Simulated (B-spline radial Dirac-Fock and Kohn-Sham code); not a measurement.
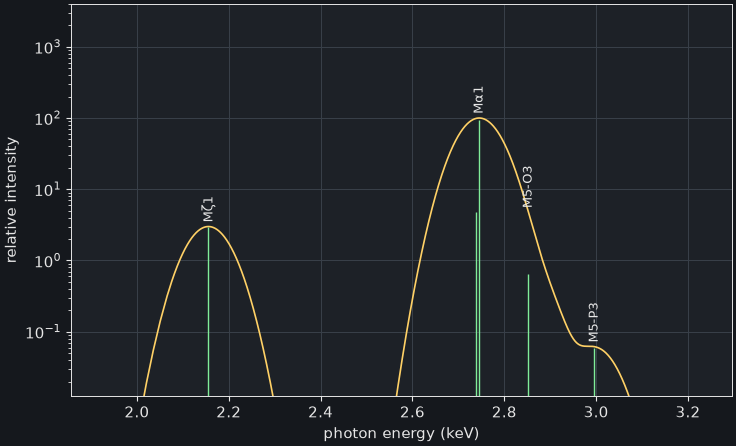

X-ray emission lines that fill an M5 (3d5/2) hole, broadened by a Gaussian of 100 eV full width, as by a silicon detector, on a logarithmic intensity axis. Multiplet splitting by the open shell is left out. Species: francium in charge state +4 (Fr⁴⁺), configuration [Xe] 4f14 5d10 6s2 6p3. Computed with a B-spline radial atomic code: independent-particle rates on relativistic LDA orbitals of the hole state (multipoles to L = 3), energies from Dirac–Fock ΔSCF.

The strongest line is M5-N7 (Mα1) at 2.7457 keV with 91.7 % of the photons, then M5-N6 (Mα2) at 2.7383 keV (4.7 %), M5-N3 (Mζ1) at 2.1557 keV (2.9 %), M5-O3 at 2.8526 keV (0.62 %), M5-P3 at 2.9963 keV (0.057 %). The hole has a width of 3.18 eV and a fluorescence yield of 0.0361.
